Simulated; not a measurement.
Geometry relaxation, with input and output: BNH3Cl2F (part 2 of 2)

BNH3Cl2F; RHF/cc-pVDZ. The input holds or restrains some coordinates. It belongs to a series of runs on one base structure; here: pulled along the bonds that form and break, towards end B.

### Trajectory as extended XYZ (Å, eV, eV/Å), 9 frames, from step=1 to step=9
```
8
Properties=species:S:1:pos:R:3:forces:R:3 step=1 energy=-29914.31488
B     0.0000    0.0000    0.0000    1.7560   3.9540  -3.1320
Cl    0.0000    0.0000    2.2100    0.3982  -4.4265   2.0515
N     1.3423    0.0000   -0.7750   -1.5443  -1.3740   1.5331
H     1.8089   -0.9179   -1.0268   -0.9455   2.5592   0.4021
H     1.7937    0.9179   -1.0532   -1.0406  -2.3682   0.8840
Cl   -1.6108    0.0000   -0.9300    0.8713  -1.7530   0.9507
F    -0.2026    1.5239    0.5108    0.7103   1.6053  -2.5435
H    -0.1574    1.1840    1.5499   -0.2054   1.8032  -0.1460
8
Properties=species:S:1:pos:R:3:forces:R:3 step=2 energy=-29915.98216
B     0.0046    0.1013   -0.1638    1.1231   4.7404  -3.0224
Cl    0.0017   -0.0324    2.4023   -0.1567   0.5064  -0.0144
N     1.3442   -0.0054   -0.7746   -1.6589  -0.9222   1.2041
H     1.7999   -0.8984   -1.0230   -0.6642   1.6203   0.1125
H     1.7880    0.8931   -1.0457   -0.4942  -1.6399   0.7026
Cl   -1.6246   -0.0269   -0.9386    0.4477  -1.9602   0.4767
F    -0.1879    1.5299    0.3458    1.2186  -1.0786  -0.7174
H    -0.1517    1.1467    1.6834    0.1845  -1.2662   1.2585
8
Properties=species:S:1:pos:R:3:forces:R:3 step=3 energy=-29917.39688
B     0.0088    0.2192   -0.3174    0.2842   3.0806  -2.1079
Cl   -0.0004   -0.0434    2.5340   -0.1786   1.0076  -0.1883
N     1.3334   -0.0103   -0.7677   -0.5614  -0.4409   0.3487
H     1.7871   -0.8829   -1.0217   -0.5686   0.9178  -0.0449
H     1.7846    0.8718   -1.0356   -0.0385  -1.2400   0.5415
Cl   -1.6273   -0.0620   -0.9385   -0.2988  -2.1594  -0.1236
F    -0.1607    1.5139    0.1605    1.1962   0.0659   0.4745
H    -0.1513    1.1016    1.8720    0.1654  -1.2316   1.0999
8
Properties=species:S:1:pos:R:3:forces:R:3 step=4 energy=-29918.16538
B     0.0085    0.3401   -0.4540   -0.3264  -0.2088  -1.4342
Cl   -0.0002   -0.0792    2.5831   -0.1692   0.9448  -0.0929
N     1.3234   -0.0134   -0.7678   -0.3976   0.1353  -0.0799
H     1.7522   -0.8751   -1.0340   -0.4005   0.1300  -0.2245
H     1.8142    0.8353   -1.0142    0.4705  -0.6590   0.3441
Cl   -1.6388   -0.1647   -0.9349    0.3801  -1.2443  -0.0060
F    -0.1123    1.5494    0.0427    0.2938   1.9447   0.8931
H    -0.1729    1.1155    2.0648    0.1492  -1.0426   0.6004
8
Properties=species:S:1:pos:R:3:forces:R:3 step=5 energy=-29918.56398
B    -0.0027    0.4413   -0.5429   -0.0079   0.1596   0.4799
Cl   -0.0030   -0.1144    2.4992   -0.2390   1.5433  -0.0504
N     1.2976   -0.0054   -0.7850   -0.1510   1.3820  -0.3491
H     1.6454   -0.8908   -1.0863   -0.3505   0.0966  -0.1832
H     1.9277    0.7895   -0.9031   -0.0442  -1.0591   0.3328
Cl   -1.5779   -0.3213   -0.8364    0.3490  -0.3608  -0.1998
F    -0.1220    1.6637    0.0392    0.2047  -0.1047  -0.6197
H    -0.1910    1.1454    2.1009    0.2389  -1.6569   0.5896
8
Properties=species:S:1:pos:R:3:forces:R:3 step=6 energy=-29918.69042
B    -0.0107    0.4525   -0.4912    0.1277  -0.1019  -0.9054
Cl    0.0065   -0.0812    2.5500   -0.2299   1.6069  -0.2891
N     1.2666    0.0032   -0.8116    0.9437   1.6393   0.1839
H     1.5526   -0.8655   -1.2333   -0.3256   0.4925   0.2421
H     1.9923    0.7514   -0.7341   -1.0008  -1.7508  -0.1665
Cl   -1.5270   -0.4116   -0.8535    0.2929  -0.0097   0.1470
F    -0.1321    1.7062   -0.0099   -0.0268  -0.2507   0.0265
H    -0.1741    1.1529    2.0693    0.2187  -1.6255   0.7614
8
Properties=species:S:1:pos:R:3:forces:R:3 step=7 energy=-29918.80453
B     0.0428    0.5306   -0.4941   -0.2891  -0.6110  -0.7139
Cl    0.0068   -0.0644    2.5158   -0.2872   1.3164  -0.0427
N     1.2855    0.0971   -0.9246   -0.2181  -0.2430   0.1118
H     1.4113   -0.8501   -1.2385    0.0030   0.4184   0.0644
H     2.1257    0.6032   -0.7497    0.1053   0.0823   0.0228
Cl   -1.4062   -0.4826   -0.7576    0.0689   0.0237  -0.0776
F    -0.1856    1.7234    0.0465    0.2974   0.3951   0.0189
H    -0.3063    1.1507    2.0880    0.3199  -1.3820   0.6164
8
Properties=species:S:1:pos:R:3:forces:R:3 step=8 energy=-29918.83708
B    -0.0043    0.4888   -0.5137    0.3828  -0.0783  -0.4881
Cl    0.1611    0.0039    2.5131   -0.5184   1.1118  -0.0012
N     1.2651    0.0659   -0.8566   -0.0925  -0.1836  -0.1596
H     1.4280   -0.8085   -1.3071    0.0417  -0.0334   0.0489
H     2.0873    0.5812   -0.6184   -0.0703   0.0423  -0.0087
Cl   -1.4586   -0.4632   -0.8569   -0.0585  -0.0285  -0.0513
F    -0.1645    1.6901    0.0395   -0.2157   0.3737   0.0890
H    -0.3400    1.1497    2.0858    0.5309  -1.2040   0.5710
8
Properties=species:S:1:pos:R:3:forces:R:3 step=9 energy=-29918.84444
B     0.0008    0.4946   -0.5137   -0.0001  -0.2607  -0.5991
Cl    0.1294   -0.0152    2.5152   -0.4384   1.1889  -0.0064
N     1.2633    0.0705   -0.8732    0.0371  -0.0153   0.0034
H     1.4325   -0.8293   -1.2690   -0.0048   0.0213  -0.0038
H     2.0820    0.5964   -0.6468   -0.0113   0.0019   0.0078
Cl   -1.4498   -0.4647   -0.8827   -0.0124  -0.0175   0.0019
F    -0.1896    1.6860    0.0494   -0.0219   0.3699   0.0397
H    -0.2946    1.1696    2.1065    0.4518  -1.2885   0.5564
```

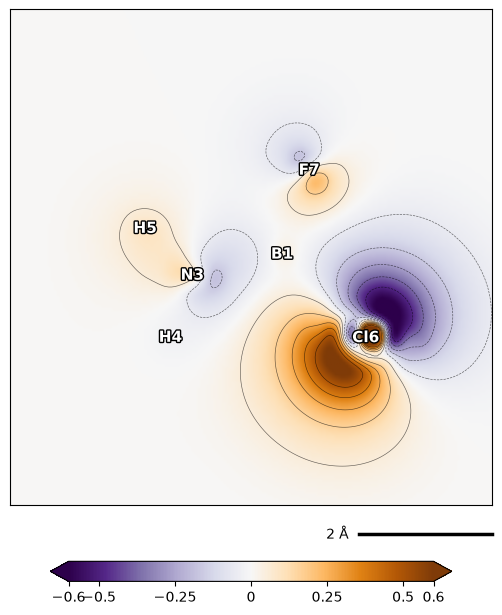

The HOMO−1 on the plane of atoms B1, N3 and H5 (values in Å⁻³ᐟ²; the overall sign is arbitrary). Its energy is −12.52 eV.

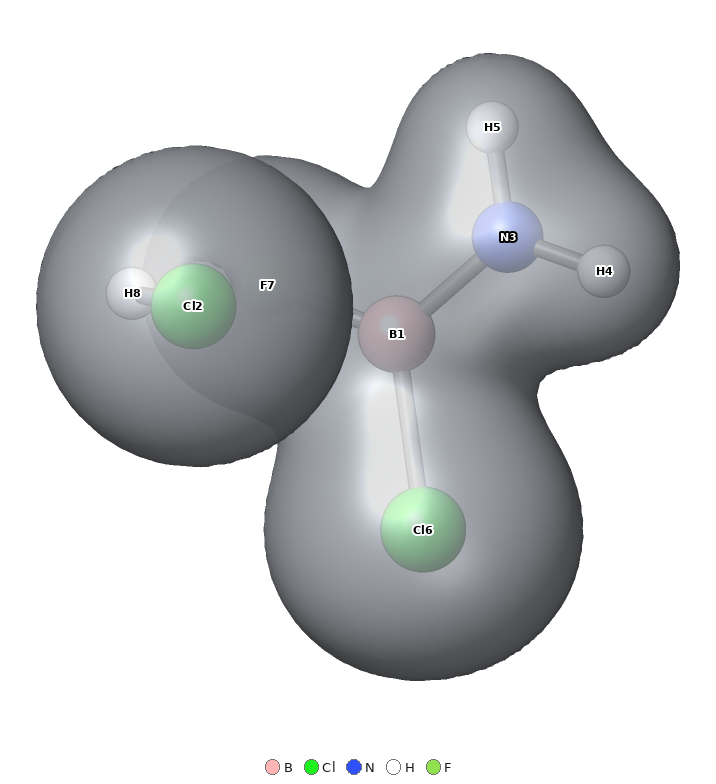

Isosurface of the total electron density at 0.1 e/Å³ (grey), seen at a tilt. At this value the surface is in one piece. It is pinched off along the B···Cl (3.07 Å) contacts. On the grid the lowest density along these lines, outside the cores, is 0.06 e/Å³ (B···Cl, 3.07 Å), 1.3 e/Å³ (B–F, 1.33 Å), 1.6 e/Å³ (B–N, 1.38 Å) and 0.93 e/Å³ (B–Cl, 1.78 Å).

This output came from the following input.

### Input file
```yaml
crystal:
  periodic: [false, false, false]
  atoms:
    - { symbol: B, position_ang: [0.0, 0.0, 0.0] }
    - { symbol: Cl, position_ang: [0.0, 0.0, 2.21] }
    - { symbol: "N", position_ang: [1.3423, 0.0, -0.775] }
    - { symbol: H, position_ang: [1.8089, -0.9179, -1.0268] }
    - { symbol: H, position_ang: [1.7937, 0.9179, -1.0532] }
    - { symbol: Cl, position_ang: [-1.6108, 0.0, -0.93] }
    - { symbol: F, position_ang: [-0.2026, 1.5239, 0.5108] }
    - { symbol: H, position_ang: [-0.1574, 1.184, 1.5499] }
basis:
  gaussian: { orbitals: cc-pVDZ }
hamiltonian:
  xc: hf
relax:
  f_tol: 0.15
  max_steps: 25
  restrain:
    - { distance: [0, 6], at: 1.32, k: 30.0 }
    - { distance: [7, 1], at: 1.37, k: 30.0 }
    - { distance: [0, 1], at: 3.06, k: 30.0 }
    - { distance: [7, 6], at: 2.12, k: 30.0 }
output:
  orbitals: {}
```

Run as:
```bash
dft run input.yaml --threads 1 --pin off --max-ram 2048MiB --backend cpu --events-out ev --progress --plain --runs-dir out
```

### Key numbers

```json
{"quantity": "outcome", "value": "converged under the restraints of the input"}
{"quantity": "total energy", "value": "−29918.8444 eV"}
{"quantity": "mean-field energy", "value": "−29918.8444 eV"}
{"quantity": "largest force (length of the vector) at the end, held atoms and coordinates included", "value": "1.474 eV/Å"}
{"quantity": "hardware", "value": "1 thread of Intel Xeon @ 2.50GHz (Skylake/Cascade Lake), 32 GiB of memory available, shared host"}
{"quantity": "wall time", "value": "41 s"}
{"quantity": "peak memory", "value": "0.21 GiB"}
```
